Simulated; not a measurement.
# A workflow on Si2H5O (SMILES [SiH2]O[SiH3])

Aim: a series of 87 runs (UB3LYP/def2-SVP, B3LYP/def2-SVP, UPBE/def2-TZVP, PBE/def2-TZVP, UB3LYP/def2-TZVP, B3LYP/def2-TZVP, UHF/def2-TZVP, HF/def2-TZVP, and more) of H5OSi2 and its partners. 

Program for the calculation: unnamed code.

### 1 The molecule

Si2H5O has 8 atoms, charge 0, and is taken as a doublet. SMILES: `[SiH2]O[SiH3]`. Geometry: relaxed at PBE0-D4/def2-TZVP. This is one conformer, not always the lowest. The run starts from this shape.

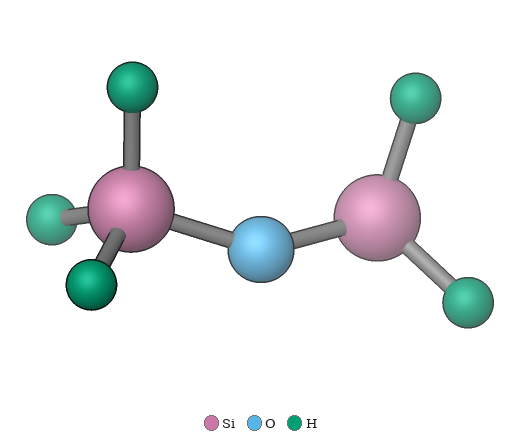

The structure, seen from a chosen angle (silicon pink, oxygen blue, hydrogen teal).

### 2 A structure relaxation at UB3LYP/def2-SVP (paw set gaussian, start density atoms) (run 1)

Contents of molecule.yaml:

```yaml
crystal:
  periodic: [false, false, false]
  atoms:
    - symbol: Si
      position_ang: [-1.281200, 0.933000, -0.865900]
    - symbol: O
      position_ang: [-0.352300, -0.279200, -0.276900]
    - symbol: Si
      position_ang: [0.765000, -0.723000, 0.835900]
    - symbol: H
      position_ang: [-1.902800, 0.458100, -2.133600]
    - symbol: H
      position_ang: [-0.440600, 2.142000, -1.118700]
    - symbol: H
      position_ang: [1.291900, -2.054600, 0.453100]
    - symbol: H
      position_ang: [0.138100, -0.799300, 2.180400]
    - symbol: H
      position_ang: [1.874100, 0.266000, 0.869800]
basis:
  gaussian:
    orbitals: def2-SVP
magnetization:
  spin_polarized: true
  initial_magnetization: 1
hamiltonian:
  xc: {name: B3LYP}
relax: {}
```

Started as:

```bash
$ dft run molecule.yaml --threads 1 --pin off --max-ram 3480MiB --events-out events.jsonl --progress --plain --runs-dir runs
```

The log of the run:

```text
Warning: RAYON_NUM_THREADS=1 ignored (pool sized by the plan → 1); use --threads N
The last accepted step is kept in runs//last_step.txt (removed where the run ends without a failure and the disk answers)
[... 77 lines left out ...]
Total energy: -17878.58253253 eV, -657.0257895320 hartree
[... 8 lines left out ...]
Dipole moment:     0.010648     0.031928     0.079409 e Å
```

Wall time 37 s (1 thread of Arm Neoverse V2, shared host); peak memory 0.19 GiB.

Steps, from the record of the run:

```csv
step,energy from the first frame kept (eV),largest force (eV/Å)
1,0.0000,0.8765
2,-0.0224,0.5045
3,-0.0302,0.0398
4,-0.0304,0.0305
5,-0.0314,0.0181
6,-0.0321,0.0158
7,-0.0324,0.0584
8,-0.0285,0.1325
9,-0.0278,0.2849
10,-0.0327,0.0056
```

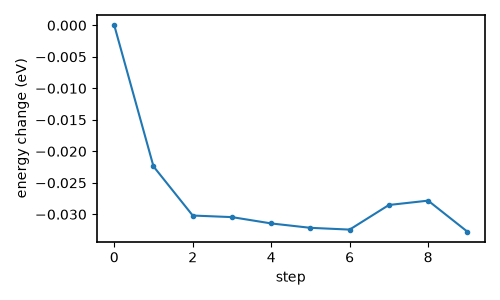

Energy along the run.

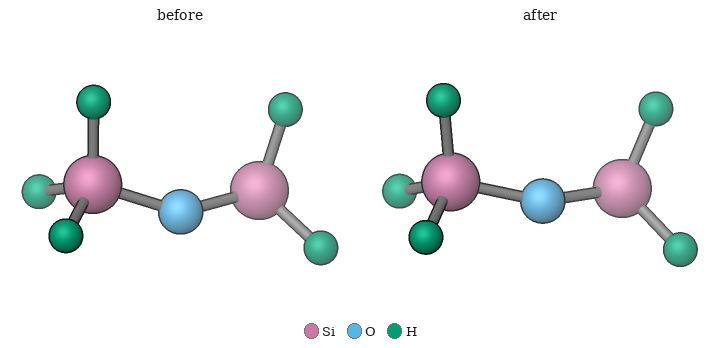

Before and after, at one scale.

After the run. Bond lengths: Si1–O2 1.662 Å, O2–Si3 1.661 Å, Si1–H4 1.497 Å, Si1–H5 1.502 Å, Si3–H6 1.488 Å, Si3–H7 1.492 Å, Si3–H8 1.492 Å. Angles: Si1–O2–Si3 152.6°, O2–Si1–H4 108.1°, O2–Si1–H5 110.0°, O2–Si3–H6 108.5°, O2–Si3–H7 110.2°, O2–Si3–H8 110.3°, H4–Si1–H5 109.8°, H6–Si3–H7 109.5°, H6–Si3–H8 109.4°, H7–Si3–H8 109.0°.

### 3 The singlet cation: a structure relaxation at B3LYP/def2-SVP (paw set gaussian, start density atoms) (run 2)

Contents of molecule.yaml:

```yaml
crystal:
  periodic: [false, false, false]
  atoms:
    - {symbol: Si, position_ang: [-1.281200, 0.933000, -0.865900]}
    - {symbol: O, position_ang: [-0.352300, -0.279200, -0.276900]}
    - {symbol: Si, position_ang: [0.765000, -0.723000, 0.835900]}
    - {symbol: H, position_ang: [-1.902800, 0.458100, -2.133600]}
    - {symbol: H, position_ang: [-0.440600, 2.142000, -1.118700]}
    - {symbol: H, position_ang: [1.291900, -2.054600, 0.453100]}
    - {symbol: H, position_ang: [0.138100, -0.799300, 2.180400]}
    - {symbol: H, position_ang: [1.874100, 0.266000, 0.869800]}
basis:
  gaussian:
    orbitals: def2-SVP
total_charge: 1
hamiltonian:
  xc: {name: B3LYP}
relax: {}
```

Started as:

```bash
$ dft run molecule.yaml --threads 1 --pin off --max-ram 3480MiB --events-out events.jsonl --progress --plain --runs-dir runs
```

The log of the run (excerpt; [...] marks lines left out):

```text
Warning: RAYON_NUM_THREADS=1 ignored (pool sized by the plan → 1); use --threads N
[... 1 set-up line as earlier in the session ...]
[... 77 lines left out ...]
Total energy: -17871.55251290 eV, -656.7674410755 hartree
[... 8 lines left out ...]
Dipole moment:    -0.475517     0.445849    -0.542997 e Å
```

It took 24 s on 1 thread of Arm Neoverse V2, shared host; peak memory 0.14 GiB.

Step by step:

```csv
step,energy from the first frame kept (eV),largest force (eV/Å)
1,0.0000,4.1385
2,-0.7757,3.5987
3,-1.0959,0.9710
4,-1.1856,0.5210
5,-1.2034,0.1763
6,-1.2066,0.0338
7,-1.2074,0.0618
8,-1.2075,0.0271
9,-1.2076,0.0227
10,-1.2076,0.0035
```

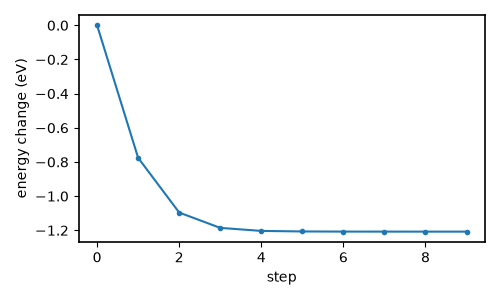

Energy along the run.

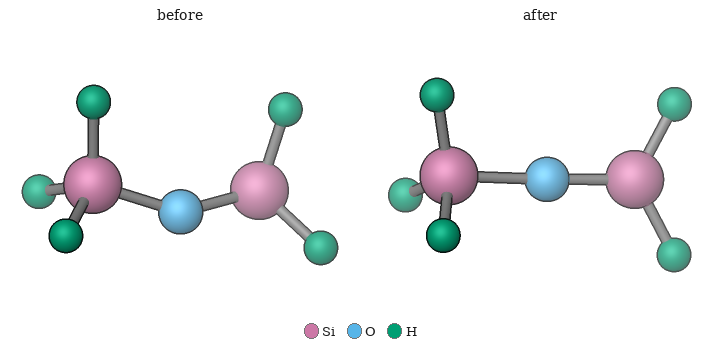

Before and after, at one scale.

After the run. Bond lengths: Si1–O2 1.567 Å, O2–Si3 1.760 Å, Si1–H4 1.473 Å, Si1–H5 1.474 Å, Si3–H6 1.478 Å, Si3–H7 1.478 Å, Si3–H8 1.478 Å. Angles: Si1–O2–Si3 178.0°, O2–Si1–H4 118.6°, O2–Si1–H5 118.9°, O2–Si3–H6 104.2°, O2–Si3–H7 103.5°, O2–Si3–H8 105.0°, H4–Si1–H5 122.5°, H6–Si3–H7 114.2°, H6–Si3–H8 114.2°, H7–Si3–H8 114.1°.

Runs 3 to 54 aren't shown in full; the table further down has their settings and results.

### 4 The singlet cation: the energy at CCSD(T)/def2-TZVP (paw set gaussian, start density atoms) (run 55)

Contents of in.yaml:

```yaml
crystal:
  periodic: [false, false, false]
  atoms:
    - symbol: Si
      position_ang: [-1.021708, 0.928380, -1.174718]
    - symbol: O
      position_ang: [-0.148434, 0.099699, -0.171607]
    - symbol: Si
      position_ang: [0.869833, -0.784042, 0.959769]
    - symbol: H
      position_ang: [-2.113602, 0.246191, -1.890803]
    - symbol: H
      position_ang: [-0.721520, 2.358227, -1.366117]
    - symbol: H
      position_ang: [1.160690, -2.057568, 0.268764]
    - symbol: H
      position_ang: [0.014008, -0.925987, 2.156713]
    - symbol: H
      position_ang: [2.052931, 0.078100, 1.162099]
basis:
  gaussian: {orbitals: def2-TZVP}
total_charge: 1
correlation: {method: ccsd_t, frozen_orbitals: {H: 0, O: 1, Si: 5}}
scf: {omitted_lower_state_checks: [cluster_reference, increment]}
```

Started as:

```bash
$ dft run in.yaml --threads 1 --pin off --max-ram 3480MiB --events-out events.jsonl --progress --plain --runs-dir runs
```

The log of the run (excerpt; [...] marks lines left out):

```text
Warning: RAYON_NUM_THREADS=1 ignored (pool sized by the plan → 1); use --threads N
Functional definition: HF
  name "HF"
[...]
885 factors; integrals over basis functions are off by at most 1.0e-3 eV
[...]
mean field -17836.92440992 eV, -655.4948817629 hartree, gradient 2.9e-6 eV, S^2 0.000000; 0 other end points of the search recorded, 0 dependent functions left out
11 core orbitals not correlated: weight in the atoms' cores, before any rotation towards them, 1.000 or more for the frozen orbitals, at most 0.000 for the correlated occupied ones
reference -17836.92440992 eV, -655.4948817629 hartree; 9, 9 occupied and 115, 115 virtual orbitals, 885 factors
second order -11.99616429 eV of doubles, -0.00000000 eV of singles
cycle   1  -12.54042717 eV  change   -5.4e-1 eV  update   9.4e-2
[...]
cycle  10  -13.05767563 eV  change    5.8e-6 eV  update   1.0e-5
perturbative correction -0.42288835 eV, -0.0155408604 hartree
Total energy: -17850.40497391 eV, -655.9902833521 hartree
Checks for a lower state left out: cluster_reference, increment
```

Run time: 19 s. Hardware: 1 thread of Arm Neoverse V2, shared host; peak memory 0.67 GiB.

Runs 56 to 88 aren't shown in full; the table further down has their settings and results.

### 5 SiH2: the energy at SVWN5/def2-TZVP (paw set gaussian, start density atoms) (run 89)

Contents of in.yaml:

```yaml
basis:
  gaussian:
    orbitals: def2-TZVP
crystal:
  periodic: [false, false, false]
  atoms:
    - symbol: Si
      position_ang: [-1.299018, 0.870984, -0.734245]
    - symbol: H
      position_ang: [-1.818012, 0.576718, -2.147543]
    - symbol: H
      position_ang: [-0.507570, 2.085398, -1.236411]
hamiltonian:
  xc: {name: SVWN5}
total_charge: 0
```

Started as:

```bash
$ dft run in.yaml --threads 1 --pin off --max-ram 3480MiB --events-out events.jsonl --progress --plain --runs-dir runs
```

The log of the run:

```text
Warning: RAYON_NUM_THREADS=1 ignored (pool sized by the plan → 1); use --threads N
Functional definition: SVWN5
  name "SVWN5"
  exchange = slater_x
  correlation = vwn5_c
340 factors; their error is unknown
mean field evaluation 1: about -7875.0108 eV, gradient 1.3e1 eV
mean field evaluation 2: about -7875.4323 eV, gradient 8.4e0 eV
mean field evaluation 4: about -7875.7656 eV, gradient 4.6e-1 eV
mean field evaluation 8: about -7875.7602 eV, gradient 1.9e-3 eV
mean field -7875.76015533 eV, -289.4288473264 hartree, gradient 4.5e-5 eV, S^2 0.000000; 0 other end points of the search recorded, 0 dependent functions left out
reference -7875.76018298 eV, -289.4288483424 hartree; 8, 8 occupied and 41, 41 virtual orbitals, 340 factors
Total energy: -7875.76018298 eV, -289.4288483424 hartree
```

Wall time 0.24 s (1 thread of Arm Neoverse V2, shared host).

(Continued in part 2 of 2.)
